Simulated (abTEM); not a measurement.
# Electron beams through BN along [001]

BN, hexagonal, space group P6₃mc (No. 186), with a = 2.554 Å and c = 4.223 Å. A parallel beam of 200 keV electrons enters along [001]; the intensities behind ever thicker crystals come from a multislice simulation (abTEM), averaged over 3 snapshots of vibrating atoms. Each diffracted beam stands for itself alone; its equivalents by symmetry are as strong.

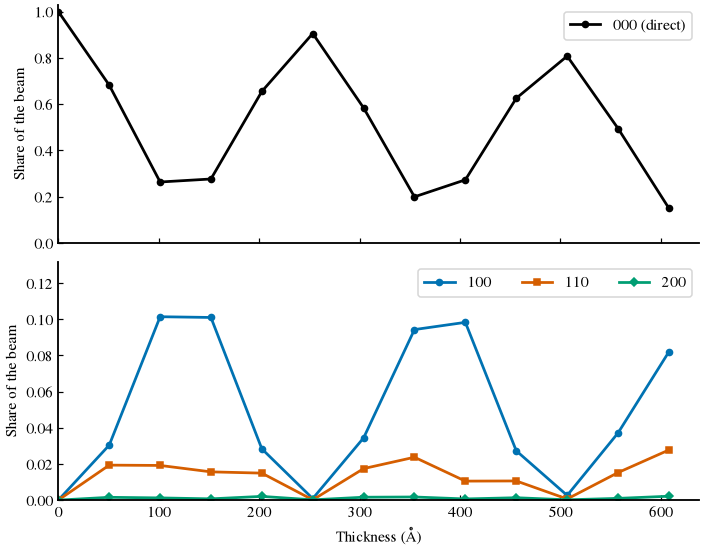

The direct beam falls to 26 % near 101 Å and is back at 91 % near 253 Å. This swing comes from repeated scattering: what leaves the direct beam returns to it further down. The strongest diffracted beam, 100, reaches 10.1 % at 101 Å. The potential includes the change by bonding. With free atoms instead, the largest difference among the thicknesses shown is on 000 at 558 Å: 22.5 instead of 49.5 %. The points lie 51 Å apart, so quicker swings would not show.

Cost of the run (abTEM, diffraction pattern, BN): 2.7 min of wall time on 1 thread of Arm Neoverse N1, shared host.
